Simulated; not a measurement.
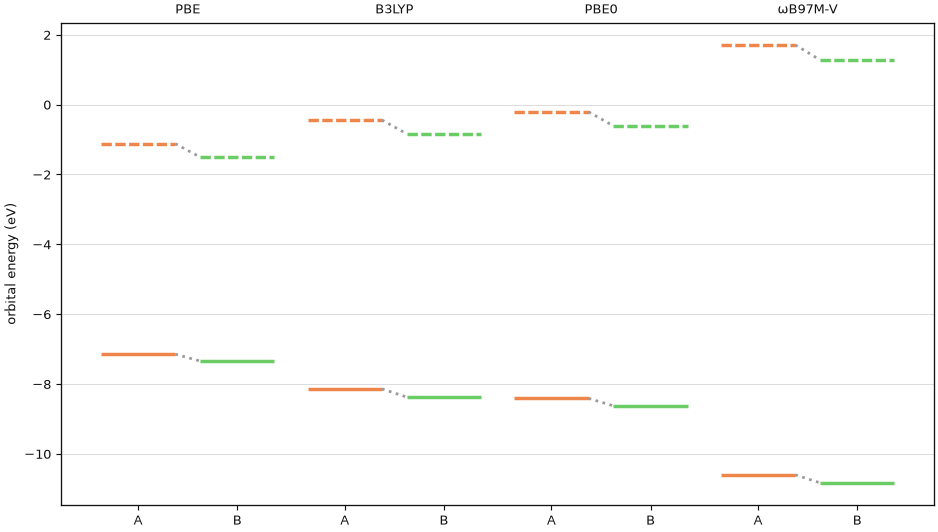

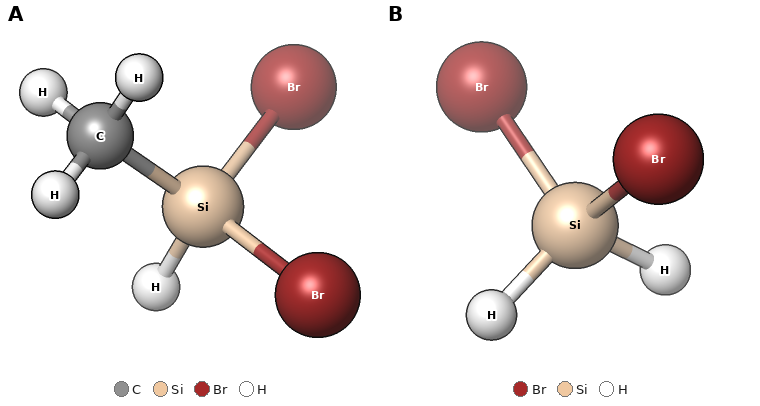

One change: A, CH₄Br₂Si (SMILES C[SiH](Br)Br), becomes B, SiH₂Br₂ (SMILES Br[SiH2]Br). CH₃ on Si is replaced by H. HOMO (solid) and LUMO (dashed) computed in def2-TZVPP at PBE0-D4/def2-TZVP geometries, both minima by their frequencies, gas phase. Empty levels above zero depend strongly on the basis.

> What does the change do to HOMO and LUMO?

PBE: the HOMO falls by 0.20 eV, the LUMO falls by 0.39 eV, and the separation goes from 6.03 to 5.84 eV. B3LYP: the HOMO falls by 0.23 eV, the LUMO falls by 0.40 eV, and the separation goes from 7.70 to 7.54 eV. PBE0: the HOMO falls by 0.21 eV, the LUMO falls by 0.40 eV, and the separation goes from 8.21 to 8.02 eV. ωB97M-V: the HOMO falls by 0.23 eV, the LUMO falls by 0.43 eV, and the separation goes from 12.31 to 12.11 eV.

> Do the functionals agree on the effect?

They agree on the direction for both levels; the HOMO shift lies between −0.23 and −0.20 eV and the LUMO shift between −0.43 and −0.39 eV, while the separations themselves differ by up to 6.3 eV between functionals.
